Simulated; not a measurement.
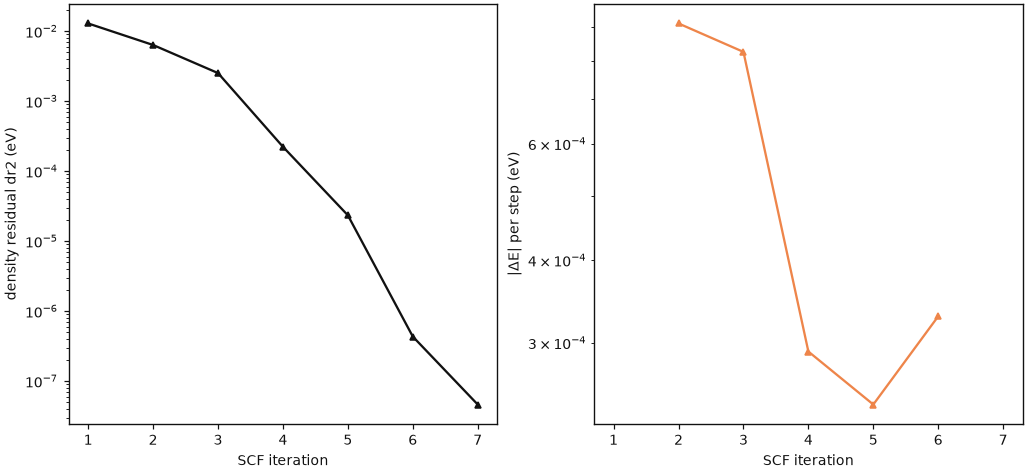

The plot shows the SCF iterations of a calculation: density residual dr2, step-to-step change of the Harris–Foulkes energy. Energy differences below 3 × 10⁻⁶ eV aren't drawn. The starting density is a sum of atomic densities corrected by a trained network.

S$_{3}$O (4 atoms in the cell), run with an electronic-structure code.

```
crystal:
  lattice:
    - [4.1718298687, 0.0, 0.0]
    - [0.0, 4.1718298687, 0.0]
    - [0.0, 0.0, 4.1718298687]
  atoms:
    - { symbol: S, position: [0.5, 0.0, 0.0] }
    - { symbol: S, position: [0.0, 0.5, 0.0] }
    - { symbol: S, position: [0.0, 0.0, 0.5] }
    - { symbol: O, position: [0.0, 0.0, 0.0] }
basis:
  ecutwfc: 420
kpoints:
  mp_grid: { grid: [12, 12, 12] }
hamiltonian:
  xc: pbe
  dispersion: d3bj
scf:
  occupations: { method: fixed }
  max_iter: 80
output:
  forces: true
  eigenvalues: true
  stress: true
```

Command:
```bash
dft run input.yaml --threads 1 --pin off --max-ram 2560MiB --backend cpu --events-out ev --progress --plain --runs-dir out
```

Did the calculation converge?

Answer. The run converged; it took 7 iterations. The residual falls at every step. From the first spectrum the program read the system as an insulator and chose the Resta preconditioner.

What is the residual at the start and at the end?

Answer. It starts near 0.01 and ends near 5 × 10⁻⁸ eV.

Is anything amiss with this input?

Answer. The input holds an odd setting (fixed occupations whatever the gap). The SCF closed; whether the result suffers isn't judged here.

Timing: the run behind this (4 atoms in its input) took 9.3 s (wall time) on one thread of Intel Xeon at 2.5 GHz (Skylake/Cascade Lake), with a peak memory of 0.37 GiB. The host was shared, and the program was a development build.
